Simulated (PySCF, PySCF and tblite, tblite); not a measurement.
# C4H8O: a path driven as rotation about a bond, and NMR exchange, part 2 of 3

PySCF and tblite. Atoms count from 0.

### 9 Kinetics and line shapes

The job: settings as JSON, then the geometry in Å.

```
{"job": {"smiles": "OC1CCC1", "charge": 0, "mult": 1, "motion": "rotation", "what": "single bond", "atoms": [1, 0], "drives": [{"terms": [["t", [2, 1, 0, 5], 0.3333333333333333], ["t", [4, 1, 0, 5], 0.3333333333333333], ["t", [6, 1, 0, 5], 0.3333333333333333]], "by": 120, "n": 8}], "study": "path", "level": {"kind": "nmr", "xc": "PBE0", "basis": "pcSseg-1"}, "fields": [400, 700, 800], "first": 1, "seed": 129, "kind": "path"}, "charge": 0, "multiplicity": 1}
O      1.105783    -1.763741    -0.283743
C      0.429314    -0.747415     0.393585
C      0.828168     0.714600     0.100862
C     -0.661021     1.075799    -0.014016
C     -1.015812    -0.419273    -0.038334
H      1.067536    -1.582222    -1.230331
H      0.507296    -1.004867     1.451236
H      1.395117     1.223444     0.876237
H      1.361975     0.807659    -0.844231
H     -0.945951     1.647204    -0.894839
H     -1.038517     1.582079     0.871241
H     -1.233434    -0.787843    -1.040190
H     -1.804843    -0.744939     0.634794
```

Output:

```text
stationary points (kcal/mol above the start)
  n  kind          group   xTB      DFT    lowest mode
  0  minimum      Cs       0.00     0.00     102.1
  1  saddle       C1       2.36     1.75    -303.7
  2  minimum      C1       1.68     0.24     107.9

GFN2-xTB energies: T/K, barrier G, reaction G (kcal/mol), k forward, k back (1/s)
 150.00     1.84     1.50   1.29e+10   9.71e+11
 200.00     1.87     1.48   7.62e+10   1.58e+12
 250.00     1.90     1.46   2.26e+11   2.13e+12
 298.15     1.95     1.44   4.62e+11   2.61e+12
 350.00     2.01     1.41   8.05e+11   3.06e+12
 400.00     2.09     1.38    1.2e+12   3.43e+12
 500.00     2.27     1.33   2.12e+12   4.04e+12

PBE0/pcSseg-1 + D3(BJ) energies: T/K, barrier G, reaction G (kcal/mol), k forward, k back (1/s)
 150.00     1.23     0.06   9.95e+10   6.09e+10
 200.00     1.26     0.04   3.53e+11   1.97e+11
 250.00     1.29     0.02   7.72e+11   4.05e+11
 298.15     1.34     0.00   1.29e+12   6.48e+11
 350.00     1.41    -0.03   1.93e+12   9.33e+11
 400.00     1.48    -0.05   2.59e+12   1.21e+12
 500.00     1.66    -0.11   3.92e+12   1.76e+12
```

Barriers by level (kcal/mol; entropies in cal/(mol K)). Zero-point and thermal terms come from xTB in every row. ΔG‡ leaves symmetry out; the rate counts equivalent paths (a factor of 2); effective ΔG‡, where given, is the barrier that would give that rate by Eyring's equation alone:

```tsv
level	ΔE‡	with zero-point	ΔH‡	ΔS‡	ΔG‡ (298 K)	ΔE of reaction	k at 298 K (1/s)	effective ΔG‡
GFN2-xTB	2.36	1.83	1.60	-1.2	1.95	1.68	4.6e+11	1.54
PBE0/pcSseg-1 + D3(BJ)	1.75	1.22	0.99	-1.2	1.34	0.25	1.3e+12	0.93
```

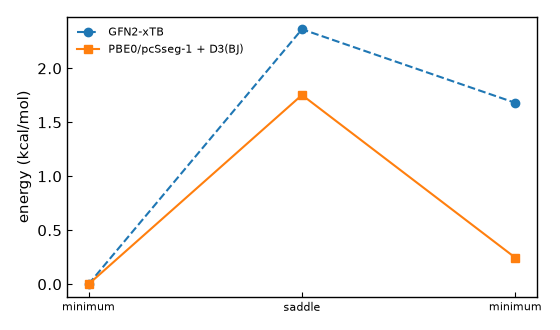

The xTB stationary points, at both levels.

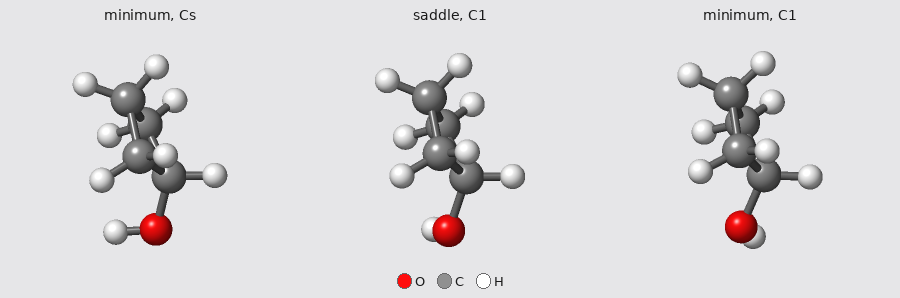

The stationary points in order.

Sites that the driver pairs across this motion, and where their lines would merge (no couplings; faster rotations, inversion at nitrogen or exchange between molecules can average them sooner):

```tsv
nucleus	sites: shielding (ppm)	proton frequency (MHz)	spread (Hz)	coalescence (K)	lines at 298 K
$^{17}$O	O0: 240.0; O0 (end): 261.8	800	2361	below 40	–
$^{13}$C	C2, C4: 149.9; C2 (end): 153.0; C4 (end): 155.6	800	1139	below 40	1
$^{1}$H	H8, H11: 30.05; H8 (end): 29.81; H11 (end): 29.50	800	446	below 40	1
$^{1}$H	H7, H12: 29.12; H7 (end): 29.48; H12 (end): 29.34	800	294	below 40	1
$^{1}$H	H6: 27.51; H6 (end): 27.18	800	270	below 40	–
$^{1}$H	H5: 31.36; H5 (end): 31.08	800	225	below 40	–
$^{1}$H	H9: 30.06; H9 (end): 29.91	800	121	below 40	–
$^{13}$C	C3: 175.3; C3 (end): 174.9	800	78	below 40	–
```

Rows that set an atom against itself at the end compare its shielding in the two forms.

Lines of quadrupolar nuclei are broad, so their coalescence could hardly be seen.

### 10 Shieldings, start: PBE0/aug-cc-pVDZ

The job: settings as JSON, then the geometry in Å.

```
{"job": {"kind": "nmr", "xc": "PBE0", "basis": "aug-cc-pVDZ", "pop": false}, "charge": 0, "multiplicity": 1}
O      1.105783    -1.763741    -0.283743
C      0.429314    -0.747415     0.393585
C      0.828168     0.714600     0.100862
C     -0.661021     1.075799    -0.014016
C     -1.015812    -0.419273    -0.038334
H      1.067536    -1.582222    -1.230331
H      0.507296    -1.004867     1.451236
H      1.395117     1.223444     0.876237
H      1.361975     0.807659    -0.844231
H     -0.945951     1.647204    -0.894839
H     -1.038517     1.582079     0.871241
H     -1.233434    -0.787843    -1.040190
H     -1.804843    -0.744939     0.634794
```

Output:

```text
coarse grid: 10392 points
cycle   1  E = -232.1073012448  dE =  6.365e-01  |g| = 6.064e-01  |ddm| = 1.019e+01
cycle   2  E = -232.0411648552  dE =  6.614e-02  |g| = 8.544e-01  |ddm| = 3.261e+00
cycle   3  E = -232.1835842508  dE = -1.424e-01  |g| = 8.257e-02  |ddm| = 1.449e+00
cycle   4  E = -232.1848198281  dE = -1.236e-03  |g| = 3.324e-02  |ddm| = 2.769e-01
cycle   5  E = -232.1850837278  dE = -2.639e-04  |g| = 5.216e-03  |ddm| = 1.391e-01
cycle   6  E = -232.1850895475  dE = -5.820e-06  |g| = 1.309e-03  |ddm| = 1.285e-02
final grid: 99016 points
cycle   7  E = -232.1923632586  dE = -3.510e-05  |g| = 1.021e-02  |ddm| = 3.856e-01
cycle   8  E = -232.1923410788  dE =  2.218e-05  |g| = 1.439e-02  |ddm| = 1.021e-01
cycle   9  E = -232.1923877980  dE = -4.672e-05  |g| = 1.136e-03  |ddm| = 4.623e-02
cycle  10  E = -232.1923880482  dE = -2.501e-07  |g| = 2.501e-04  |ddm| = 3.211e-03
cycle  11  E = -232.1923880609  dE = -1.271e-08  |g| = 3.333e-05  |ddm| = 6.022e-04
cycle  12  E = -232.1923880611  dE = -2.630e-10  |g| = 1.015e-05  |ddm| = 1.514e-04
converged SCF energy = -232.1923880611

GIAO shielding tensors (ppm)
atom      isotropic    diamagn.    paramagn.     s11        s22        s33       span
  0 O      246.740     384.212    -137.472    223.578    250.424    266.219     42.642
  1 C      129.331     210.382     -81.051    101.665    124.547    161.781     60.116
  2 C      161.869     212.873     -51.005    139.729    155.580    190.296     50.567
  3 C      185.861     208.432     -22.571    174.261    185.425    197.895     23.634
  4 C      161.869     212.889     -51.020    139.739    155.562    190.307     50.568
  5 H       31.465      34.322      -2.857     24.450     30.287     39.659     15.209
  6 H       27.453      28.668      -1.214     23.942     28.211     30.207      6.265
  7 H       29.145      29.804      -0.659     26.160     26.972     34.304      8.143
  8 H       30.079      28.169       1.910     27.519     28.975     33.744      6.225
  9 H       30.069      29.364       0.704     26.706     27.079     36.421      9.715
 10 H       30.191      28.849       1.342     27.245     27.626     35.703      8.458
 11 H       30.075      28.154       1.921     27.516     28.969     33.742      6.226
 12 H       29.145      29.802      -0.657     26.163     26.969     34.304      8.141
```

Run time: 20 s. Hardware: 1 thread of Intel Xeon Platinum 8375C at 2.90GHz, shared host; peak memory 0.75 GiB.

In short: HOMO -7.53 eV, LUMO -0.09 eV; dipole 1.64 D.

### 11 Single-point energy, saddle of leg 1: PBE0/aug-cc-pVDZ

The job: settings as JSON, then the geometry in Å.

```
{"job": {"kind": "sp", "xc": "PBE0", "basis": "aug-cc-pVDZ", "pop": false}, "charge": 0, "multiplicity": 1}
O      0.910072    -1.809298    -0.452959
C      0.362887    -0.775669     0.325714
C      0.795722     0.668840     0.022880
C     -0.681796     1.090928     0.014251
C     -1.090882    -0.389225    -0.014133
H      1.717130    -1.497183    -0.873051
H      0.485170    -1.032591     1.386016
H      1.436127     1.145684     0.762334
H      1.258067     0.755966    -0.960267
H     -0.999770     1.691247    -0.835047
H     -0.979426     1.591302     0.932991
H     -1.364137    -0.737928    -1.007041
H     -1.849165    -0.702074     0.698314
```

Output:

```text
coarse grid: 10392 points
cycle   1  E = -232.1028862143  dE =  6.364e-01  |g| = 6.153e-01  |ddm| = 1.023e+01
cycle   2  E = -232.0270319687  dE =  7.585e-02  |g| = 8.870e-01  |ddm| = 3.232e+00
cycle   3  E = -232.1813688415  dE = -1.543e-01  |g| = 7.834e-02  |ddm| = 1.598e+00
cycle   4  E = -232.1824418033  dE = -1.073e-03  |g| = 3.431e-02  |ddm| = 2.659e-01
cycle   5  E = -232.1827237138  dE = -2.819e-04  |g| = 4.923e-03  |ddm| = 1.369e-01
cycle   6  E = -232.1827289045  dE = -5.191e-06  |g| = 1.246e-03  |ddm| = 1.227e-02
final grid: 99016 points
cycle   7  E = -232.1900918653  dE = -3.229e-05  |g| = 1.011e-02  |ddm| = 3.249e-01
cycle   8  E = -232.1900710516  dE =  2.081e-05  |g| = 1.408e-02  |ddm| = 9.551e-02
cycle   9  E = -232.1901161255  dE = -4.507e-05  |g| = 1.050e-03  |ddm| = 4.455e-02
cycle  10  E = -232.1901163385  dE = -2.131e-07  |g| = 2.578e-04  |ddm| = 2.886e-03
cycle  11  E = -232.1901163518  dE = -1.333e-08  |g| = 3.257e-05  |ddm| = 5.934e-04
cycle  12  E = -232.1901163521  dE = -2.564e-10  |g| = 8.481e-06  |ddm| = 1.325e-04
converged SCF energy = -232.1901163521
```

Wall time 11 s (1 thread of Intel Xeon Platinum 8375C at 2.90GHz, shared host); peak memory 0.58 GiB.

This run: HOMO -7.46 eV, LUMO -0.04 eV; dipole 1.68 D.

### 12 Shieldings, end: PBE0/aug-cc-pVDZ

The job: settings as JSON, then the geometry in Å.

```
{"job": {"kind": "nmr", "xc": "PBE0", "basis": "aug-cc-pVDZ", "pop": false}, "charge": 0, "multiplicity": 1}
O      0.871104    -1.729518    -0.630496
C      0.373977    -0.753410     0.245164
C      0.779469     0.711765    -0.023513
C     -0.703713     1.108168     0.036467
C     -1.090115    -0.377336    -0.026182
H      1.824065    -1.802937    -0.513361
H      0.548464    -1.048100     1.289336
H      1.438534     1.174145     0.708579
H      1.203121     0.828368    -1.019064
H     -1.063860     1.729391    -0.779876
H     -0.974879     1.572440     0.982204
H     -1.386085    -0.698950    -1.021237
H     -1.818829    -0.727866     0.699870
```

Output:

```text
coarse grid: 10392 points
cycle   1  E = -232.1044979878  dE =  6.369e-01  |g| = 6.164e-01  |ddm| = 1.055e+01
cycle   2  E = -232.0252699396  dE =  7.923e-02  |g| = 8.955e-01  |ddm| = 3.271e+00
cycle   3  E = -232.1834734282  dE = -1.582e-01  |g| = 7.546e-02  |ddm| = 1.586e+00
cycle   4  E = -232.1844424242  dE = -9.690e-04  |g| = 3.492e-02  |ddm| = 2.642e-01
cycle   5  E = -232.1847332677  dE = -2.908e-04  |g| = 4.613e-03  |ddm| = 1.394e-01
cycle   6  E = -232.1847378082  dE = -4.540e-06  |g| = 1.300e-03  |ddm| = 1.145e-02
final grid: 99016 points
cycle   7  E = -232.1921053540  dE = -3.160e-05  |g| = 1.006e-02  |ddm| = 3.355e-01
cycle   8  E = -232.1920853046  dE =  2.005e-05  |g| = 1.390e-02  |ddm| = 9.962e-02
cycle   9  E = -232.1921294625  dE = -4.416e-05  |g| = 9.969e-04  |ddm| = 4.592e-02
cycle  10  E = -232.1921296528  dE = -1.903e-07  |g| = 2.679e-04  |ddm| = 2.689e-03
cycle  11  E = -232.1921296670  dE = -1.422e-08  |g| = 3.045e-05  |ddm| = 5.729e-04
cycle  12  E = -232.1921296672  dE = -2.277e-10  |g| = 7.906e-06  |ddm| = 1.331e-04
converged SCF energy = -232.1921296672

GIAO shielding tensors (ppm)
atom      isotropic    diamagn.    paramagn.     s11        s22        s33       span
  0 O      268.192     382.745    -114.553    226.374    263.531    314.671     88.297
  1 C      129.645     215.843     -86.198    104.590    121.342    163.004     58.413
  2 C      164.872     214.502     -49.630    144.686    158.097    191.833     47.147
  3 C      185.529     211.420     -25.891    173.303    184.600    198.684     25.381
  4 C      167.629     217.700     -50.071    150.428    160.788    191.671     41.243
  5 H       31.218      32.913      -1.696     22.827     27.774     43.052     20.226
  6 H       27.067      27.689      -0.622     22.961     28.056     30.184      7.223
  7 H       29.449      30.139      -0.690     26.349     27.302     34.696      8.347
  8 H       29.851      27.524       2.326     27.389     28.601     33.561      6.173
  9 H       29.985      29.883       0.102     26.652     27.000     36.302      9.650
 10 H       30.112      29.540       0.572     27.218     27.558     35.561      8.343
 11 H       29.665      27.922       1.743     27.171     28.374     33.451      6.280
 12 H       29.416      30.085      -0.669     26.197     27.032     35.018      8.820
```

Wall time 20 s (1 thread of Intel Xeon Platinum 8375C at 2.90GHz, shared host); peak memory 0.75 GiB.

Key values: HOMO -7.49 eV, LUMO -0.08 eV; dipole 1.49 D.

### 13 Second level: PBE0/aug-cc-pVDZ + D3(BJ)

The job: settings as JSON, then the geometry in Å.

```
{"job": {"smiles": "OC1CCC1", "charge": 0, "mult": 1, "motion": "rotation", "what": "single bond", "atoms": [1, 0], "drives": [{"terms": [["t", [2, 1, 0, 5], 0.3333333333333333], ["t", [4, 1, 0, 5], 0.3333333333333333], ["t", [6, 1, 0, 5], 0.3333333333333333]], "by": 120, "n": 8}], "study": "path", "level": {"kind": "nmr", "xc": "PBE0", "basis": "aug-cc-pVDZ", "wide": true}, "fields": [400, 700, 800], "first": 1, "seed": 129, "kind": "pathvar"}, "charge": 0, "multiplicity": 1}
O      1.105783    -1.763741    -0.283743
C      0.429314    -0.747415     0.393585
C      0.828168     0.714600     0.100862
C     -0.661021     1.075799    -0.014016
C     -1.015812    -0.419273    -0.038334
H      1.067536    -1.582222    -1.230331
H      0.507296    -1.004867     1.451236
H      1.395117     1.223444     0.876237
H      1.361975     0.807659    -0.844231
H     -0.945951     1.647204    -0.894839
H     -1.038517     1.582079     0.871241
H     -1.233434    -0.787843    -1.040190
H     -1.804843    -0.744939     0.634794
```

Output:

```text
stationary points (kcal/mol above the start)
  n  kind          group   xTB      DFT    lowest mode
  0  minimum      Cs       0.00     0.00     102.1
  1  saddle       C1       2.36     1.45    -303.7
  2  minimum      C1       1.68     0.22     107.9

GFN2-xTB energies: T/K, barrier G, reaction G (kcal/mol), k forward, k back (1/s)
 150.00     1.84     1.50   1.29e+10   9.71e+11
 200.00     1.87     1.48   7.62e+10   1.58e+12
 250.00     1.90     1.46   2.26e+11   2.13e+12
 298.15     1.95     1.44   4.62e+11   2.61e+12
 350.00     2.01     1.41   8.05e+11   3.06e+12
 400.00     2.09     1.38    1.2e+12   3.43e+12
 500.00     2.27     1.33   2.12e+12   4.04e+12

PBE0/pcSseg-1 + D3(BJ) energies: T/K, barrier G, reaction G (kcal/mol), k forward, k back (1/s)
 150.00     1.23     0.06   9.95e+10   6.09e+10
 200.00     1.26     0.04   3.53e+11   1.97e+11
 250.00     1.29     0.02   7.72e+11   4.05e+11
 298.15     1.34     0.00   1.29e+12   6.48e+11
 350.00     1.41    -0.03   1.93e+12   9.33e+11
 400.00     1.48    -0.05   2.59e+12   1.21e+12
 500.00     1.66    -0.11   3.92e+12   1.76e+12

PBE0/aug-cc-pVDZ + D3(BJ) energies: T/K, barrier G, reaction G (kcal/mol), k forward, k back (1/s)
 150.00     0.93     0.03   2.73e+11   1.52e+11
 200.00     0.96     0.02   7.53e+11   3.92e+11
 250.00     0.99    -0.00   1.42e+12   7.01e+11
 298.15     1.04    -0.03   2.15e+12   1.03e+12
 350.00     1.10    -0.05   2.98e+12   1.38e+12
 400.00     1.18    -0.08   3.79e+12   1.71e+12
 500.00     1.36    -0.14   5.31e+12   2.32e+12
```

Barriers by level (kcal/mol; entropies in cal/(mol K)). Zero-point and thermal terms come from xTB in every row. ΔG‡ leaves symmetry out; the rate counts equivalent paths (a factor of 2); effective ΔG‡, where given, is the barrier that would give that rate by Eyring's equation alone:

```tsv
level	ΔE‡	with zero-point	ΔH‡	ΔS‡	ΔG‡ (298 K)	ΔE of reaction	k at 298 K (1/s)	effective ΔG‡
GFN2-xTB	2.36	1.83	1.60	-1.2	1.95	1.68	4.6e+11	1.54
PBE0/pcSseg-1 + D3(BJ)	1.75	1.22	0.99	-1.2	1.34	0.25	1.3e+12	0.93
PBE0/aug-cc-pVDZ + D3(BJ)	1.45	0.92	0.69	-1.2	1.04	0.22	2.2e+12	0.63
```

(Part 2 of 3 ends here.)
